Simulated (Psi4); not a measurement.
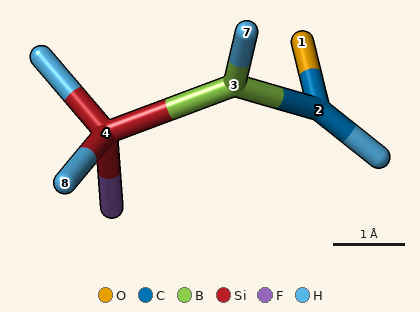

*The structure as given in the input (stick view, seen at a tilt; atoms are numbered from 1 in the order of the input).*

Bond lengths as drawn: B–C 1.52 Å, B–H 1.20 Å, B–Si 2.00 Å, C–H 1.10 Å, C–O 1.23 Å, F–Si 1.61 Å and H–Si 1.49 Å.

CH4BFOSi: molecular dynamics (part 1 of 2)

CH4BFOSi, SMILES O=CB[SiH2]F, computed with BP86/def2-SVP, RKS (Psi4 1.11).

The geometry comes from this level: PBE0-D4/def2-TZVP.

## What the program printed
```
gradient() will perform analytic gradient computation.

   => Loading Basis Set <=

    Name: DEF2-SVP
    Role: ORBITAL
    Keyword: BASIS

         ---------------------------------------------------------
                                   SCF
                              RKS Reference
                        1 Threads,   1525 MiB Core
         ---------------------------------------------------------

  ==> Geometry <==

    Molecular point group: c1
    Full point group: C1

    Geometry (in Angstrom), charge = 0, multiplicity = 1:

       Center              X                  Y                   Z               Mass
    ------------   -----------------  -----------------  -----------------  -----------------
         O           -0.388362729941     0.800815432095     1.860698395420    15.994914619570
         C            0.217155576337     1.532131238379     1.057569611290    12.000000000000
         B            1.006536642240     0.222829791007     0.666795347287    11.009305360000
         SI           0.280677828979    -0.983734947994    -0.788839148558    27.976926534650
         F           -0.991530877424    -0.282244092805    -1.472112484280    18.998403162730
         H            0.118230496746     2.714355576842     0.990791839948     1.007825032230
         H            2.014898671789     0.024918710303     1.453238898220     1.007825032230
         H            1.365812157834    -1.076323685935    -1.865802244376     1.007825032230
         H           -0.016498655823    -2.420704254881    -0.336539229864     1.007825032230

  Running in c1 symmetry.

  Rotational constants: A =      0.25964  B =      0.07860  C =      0.06888 [cm^-1]
  Rotational constants: A =   7783.88672  B =   2356.43009  C =   2064.82374 [MHz]
  Nuclear repulsion =  197.834281663122169

  Charge       = 0
  Multiplicity = 1
  Electrons    = 46
  Nalpha       = 23
  Nbeta        = 23

  ==> Algorithm <==

  SCF Algorithm Type is DF.
  DIIS enabled.
  MOM disabled.
  Fractional occupation disabled.
  Guess Type is SAD.
  Energy threshold   = 1.00e-08
  Density threshold  = 1.00e-08
  Integral threshold = 1.00e-12

  ==> Primary Basis <==

  Basis Set: DEF2-SVP
    Blend: DEF2-SVP
    Number of shells: 44
    Number of basis functions: 94
    Number of Cartesian functions: 99
    Spherical Harmonics?: true
    Max angular momentum: 2

  ==> DFT Potential <==

   => LibXC <=

    Version 7.1.2

   => Composite Functional: BP86 <=

    BP86 GGA Exchange-Correlation Functional

    Deriv               =              1
    GGA                 =           TRUE
    Meta                =          FALSE

    Exchange Hybrid     =          FALSE
    MP2 Hybrid          =          FALSE

   => Exchange Functionals <=

    1.0000     XC_GGA_X_B88

   => Correlation Functionals <=

    1.0000     XC_GGA_C_P86

   => LibXC Density Thresholds  <==

    XC_GGA_C_P86:  1.00E-15
    XC_GGA_X_B88:  1.00E-15

   => Molecular Quadrature <=

    Radial Scheme          =       TREUTLER
    Pruning Scheme         =           NONE
    Nuclear Scheme         =       TREUTLER

    Blocking Scheme        =         OCTREE
    BS radius alpha        =              1
    Pruning alpha          =              1
    Radial Points          =             75
    Spherical Points       =            302
    Total Points           =         194252
    Total Blocks           =           1512
    Max Points             =            256
    Max Functions          =             92
    Weights Tolerance      =       1.00E-15

   => Loading Basis Set <=

    Name: (DEF2-SVP AUX)
    Role: JKFIT
    Keyword: DF_BASIS_SCF

  ==> Integral Setup <==

  DFHelper Memory: AOs need 0.036 GiB; user supplied 0.730 GiB.
  SCF_SUBTYPE=INCORE selected. In-core MEM_DF algorithm will be used.
  Using in-core AOs.

  ==> MemDFJK: Density-Fitted J/K Matrices <==

    J tasked:                   Yes
    K tasked:                    No
    wK tasked:                   No
    Memory [MiB]:               747
    Algorithm:                 Core
    Schwarz Cutoff:           1E-12
    Mask sparsity (%):       3.2594
    Fitting Condition:        1E-10

   => Auxiliary Basis Set <=

  Basis Set: (DEF2-SVP AUX)
    Blend: DEF2-UNIVERSAL-JKFIT
    Number of shells: 162
    Number of basis functions: 504
    Number of Cartesian functions: 599
    Spherical Harmonics?: true
    Max angular momentum: 4

  Cached 100.0% of DFT collocation blocks in 0.387 [GiB].

  Minimum eigenvalue in the overlap matrix is 4.9904684747E-03.
  Reciprocal condition number of the overlap matrix is 1.0228183029E-03.
    Using symmetric orthogonalization.

  ==> Pre-Iterations <==

  SCF Guess: Superposition of Atomic Densities via on-the-fly atomic UHF (no occupation information).

   -------------------------
    Irrep   Nso     Nmo
   -------------------------
     A         94      94
   -------------------------
    Total      94      94
   -------------------------

  ==> Iterations <==

                           Total Energy        Delta E     RMS |[F,P]|

   @DF-RKS iter SAD:  -529.04686672763557   -5.29047e+02   0.00000e+00
   @DF-RKS iter   1:  -529.47337527426021   -4.26509e-01   6.14779e-03 DIIS/ADIIS
   @DF-RKS iter   2:  -529.29545411862046    1.77921e-01   9.50218e-03 DIIS/ADIIS
   @DF-RKS iter   3:  -529.60172430934324   -3.06270e-01   3.57020e-03 DIIS/ADIIS
   @DF-RKS iter   4:  -529.65045149027662   -4.87272e-02   1.29605e-03 DIIS/ADIIS
   @DF-RKS iter   5:  -529.65605216511187   -5.60067e-03   3.88456e-04 DIIS/ADIIS
   @DF-RKS iter   6:  -529.65652806891967   -4.75904e-04   1.12531e-04 DIIS/ADIIS
   @DF-RKS iter   7:  -529.65659441929586   -6.63504e-05   2.08679e-05 DIIS
   @DF-RKS iter   8:  -529.65659649383770   -2.07454e-06   3.87382e-06 DIIS
   @DF-RKS iter   9:  -529.65659657070694   -7.68692e-08   2.32659e-06 DIIS
   @DF-RKS iter  10:  -529.65659660259064   -3.18837e-08   2.76116e-07 DIIS
   @DF-RKS iter  11:  -529.65659660309609   -5.05452e-10   5.33079e-08 DIIS
   @DF-RKS iter  12:  -529.65659660311201   -1.59162e-11   1.03165e-08 DIIS
   @DF-RKS iter  13:  -529.65659660311258   -5.68434e-13   2.12529e-09 DIIS
  Energy and wave function converged.

  ==> Post-Iterations <==

   Electrons on quadrature grid:
      Ntotal   =   45.9999850973 ; deviation = -1.490e-05

    Orbital Energies [Eh]
    ---------------------

    Doubly Occupied:

       1A    -65.484161     2A    -24.275112     3A    -18.851990
       4A    -10.034885     5A     -6.558743     6A     -5.093405
       7A     -3.510674     8A     -3.506812     9A     -3.505957
      10A     -1.060754    11A     -1.009657    12A     -0.564917
      13A     -0.516453    14A     -0.482832    15A     -0.428141
      16A     -0.412764    17A     -0.393525    18A     -0.381956
      19A     -0.372610    20A     -0.332558    21A     -0.293573
      22A     -0.262381    23A     -0.253087

    Virtual:

      24A     -0.119461    25A     -0.074886    26A     -0.016628
      27A      0.031593    28A      0.049233    29A      0.072113
      30A      0.084656    31A      0.138269    32A      0.141961
      33A      0.175486    34A      0.187557    35A      0.262204
      36A      0.276854    37A      0.293574    38A      0.320945
      39A      0.330748    40A      0.382553    41A      0.423848
      42A      0.450297    43A      0.465706    44A      0.479688
      45A      0.496287    46A      0.499413    47A      0.526091
      48A      0.534426    49A      0.586658    50A      0.591971
      51A      0.700781    52A      0.778589    53A      0.798244
      54A      0.800680    55A      0.868339    56A      0.893968
      57A      0.972847    58A      1.047816    59A      1.087306
      60A      1.173679    61A      1.181860    62A      1.184670
      63A      1.188403    64A      1.283111    65A      1.287630
      66A      1.379946    67A      1.428032    68A      1.434452
      69A      1.481083    70A      1.501312    71A      1.534169
      72A      1.574953    73A      1.626441    74A      1.670635
      75A      1.716566    76A      1.738308    77A      1.752586
      78A      1.917458    79A      1.939097    80A      2.064712
      81A      2.099273    82A      2.274367    83A      2.303777
      84A      2.535736    85A      2.549447    86A      2.625972
      87A      2.932588    88A      2.979171    89A      2.983163
      90A      3.058751    91A      3.066482    92A      3.107759
      93A      3.384558    94A      3.436720

    Final Occupation by Irrep:
              A
    DOCC [    23 ]
    NA   [    23 ]
    NB   [    23 ]

  @DF-RKS Final Energy:  -529.65659660311258

   => Energetics <=

    Nuclear Repulsion Energy =            197.8342816631221694
    One-Electron Energy =               -1123.5174656724918805
    Two-Electron Energy =                 446.8406426571315251
    DFT Exchange-Correlation Energy =     -50.8140552508743966
    Empirical Dispersion Energy =           0.0000000000000000
    VV10 Nonlocal Energy =                  0.0000000000000000
    Total Energy =                       -529.6565966031125754

Computation Completed

Properties will be evaluated at   0.000000,   0.000000,   0.000000 [a0]

Properties computed using the SCF density matrix

 Multipole Moments:

 ------------------------------------------------------------------------------------
     Multipole            Electronic (a.u.)      Nuclear  (a.u.)        Total (a.u.)
 ------------------------------------------------------------------------------------

 L = 1.  Multiply by 2.5417464519 to convert [e a0] to [Debye]
 Dipole X            :         -2.9472356            3.2444126            0.2971770
 Dipole Y            :          1.3274011           -0.6742163            0.6531848
 Dipole Z            :         -0.8165232            0.9711499            0.1546267
 Magnitude           :                                                    0.7340804

 ------------------------------------------------------------------------------------

	total time  =          4 seconds =       0.07 minutes

         ------------------------------------------------------------
                                   SCF GRAD
         ------------------------------------------------------------

  ==> Geometry <==

    Molecular point group: c1
    Full point group: C1

    Geometry (in Angstrom), charge = 0, multiplicity = 1:

       Center              X                  Y                   Z               Mass
    ------------   -----------------  -----------------  -----------------  -----------------
         O           -0.388362729941     0.800815432095     1.860698395420    15.994914619570
         C            0.217155576337     1.532131238379     1.057569611290    12.000000000000
         B            1.006536642240     0.222829791007     0.666795347287    11.009305360000
         SI           0.280677828979    -0.983734947994    -0.788839148558    27.976926534650
         F           -0.991530877424    -0.282244092805    -1.472112484280    18.998403162730
         H            0.118230496746     2.714355576842     0.990791839948     1.007825032230
         H            2.014898671789     0.024918710303     1.453238898220     1.007825032230
         H            1.365812157834    -1.076323685935    -1.865802244376     1.007825032230
         H           -0.016498655823    -2.420704254881    -0.336539229864     1.007825032230

  Nuclear repulsion =  197.834281663122169

  ==> Basis Set <==

  Basis Set: DEF2-SVP
    Blend: DEF2-SVP
    Number of shells: 44
    Number of basis functions: 94
    Number of Cartesian functions: 99
    Spherical Harmonics?: true
    Max angular momentum: 2

  ==> DFJKGrad: Density-Fitted SCF Gradients <==

    Gradient:                    1
    J tasked:                  Yes
    K tasked:                   No
    wK tasked:                  No
    Integrals threads:           1
    Memory [MiB]:             1144
    Schwarz Cutoff:          1E-12
    Fitting Condition:       1E-10

   => Auxiliary Basis Set <=

  Basis Set: (DEF2-SVP AUX)
    Blend: DEF2-UNIVERSAL-JKFIT
    Number of shells: 162
    Number of basis functions: 504
    Number of Cartesian functions: 599
    Spherical Harmonics?: true
    Max angular momentum: 4

  ==> DFT Potential <==

   => LibXC <=

    Version 7.1.2

   => Composite Functional: BP86 <=

    BP86 GGA Exchange-Correlation Functional

    Deriv               =              1
    GGA                 =           TRUE
    Meta                =          FALSE

    Exchange Hybrid     =          FALSE
    MP2 Hybrid          =          FALSE

   => Exchange Functionals <=

    1.0000     XC_GGA_X_B88

   => Correlation Functionals <=

    1.0000     XC_GGA_C_P86

   => LibXC Density Thresholds  <==

    XC_GGA_C_P86:  1.00E-15
    XC_GGA_X_B88:  1.00E-15

   => Molecular Quadrature <=

    Radial Scheme          =       TREUTLER
    Pruning Scheme         =           NONE
    Nuclear Scheme         =       TREUTLER

    Blocking Scheme        =         OCTREE
    BS radius alpha        =              1
    Pruning alpha          =              1
    Radial Points          =             75
    Spherical Points       =            302
    Total Points           =         194252
    Total Blocks           =           1512
    Max Points             =            256
    Max Functions          =             92
    Weights Tolerance      =       1.00E-15

  -Total Gradient:
     Atom            X                  Y                   Z
    ------   -----------------  -----------------  -----------------
       1        0.007322629949    -0.007781674267     0.000350932818
       2       -0.016395090555    -0.011284960133     0.002561590547
       3       -0.006864802999    -0.009970290823    -0.021449451490
       4       -0.038540092986     0.016071417829    -0.010450825645
       5        0.025644851180    -0.009150329941     0.010297731977
       6        0.002662687583     0.032763766371    -0.001928563639
       7        0.018374087233    -0.001593584956     0.021607812948
       8        0.005085255165     0.000792267386    -0.004028583781
       9        0.002613797029    -0.010038218210     0.002918555954

	total time  =          1 seconds =       0.02 minutes
```

## Standard output
```
step   0  Epot  -14412.896720  Ekin  0.814802  Etot  -14412.081918 eV  T   700.4 K
step   1  Epot  -14412.905415  Ekin  0.823473  Etot  -14412.081942 eV  T   707.9 K
step   2  Epot  -14412.909636  Ekin  0.827687  Etot  -14412.081949 eV  T   711.5 K
step   3  Epot  -14412.909140  Ekin  0.827199  Etot  -14412.081941 eV  T   711.1 K
step   4  Epot  -14412.903954  Ekin  0.822032  Etot  -14412.081922 eV  T   706.6 K
step   5  Epot  -14412.894336  Ekin  0.812441  Etot  -14412.081896 eV  T   698.4 K
step   6  Epot  -14412.880738  Ekin  0.798870  Etot  -14412.081868 eV  T   686.7 K
step   7  Epot  -14412.863745  Ekin  0.781907  Etot  -14412.081837 eV  T   672.1 K
step   8  Epot  -14412.844032  Ekin  0.762237  Etot  -14412.081794 eV  T   655.2 K
step   9  Epot  -14412.822351  Ekin  0.740596  Etot  -14412.081755 eV  T   636.6 K
step  10  Epot  -14412.799447  Ekin  0.717731  Etot  -14412.081716 eV  T   617.0 K
step  11  Epot  -14412.776054  Ekin  0.694373  Etot  -14412.081681 eV  T   596.9 K
step  12  Epot  -14412.752850  Ekin  0.671203  Etot  -14412.081647 eV  T   577.0 K
step  13  Epot  -14412.730453  Ekin  0.648835  Etot  -14412.081618 eV  T   557.7 K
step  14  Epot  -14412.709401  Ekin  0.627800  Etot  -14412.081601 eV  T   539.7 K
step  15  Epot  -14412.690111  Ekin  0.608528  Etot  -14412.081582 eV  T   523.1 K
```

The Psi4 run behind this (9 atoms in its input) took 80 s (wall time) on one thread of Intel Xeon 6975P-C (Granite Rapids). The host was shared with other jobs.
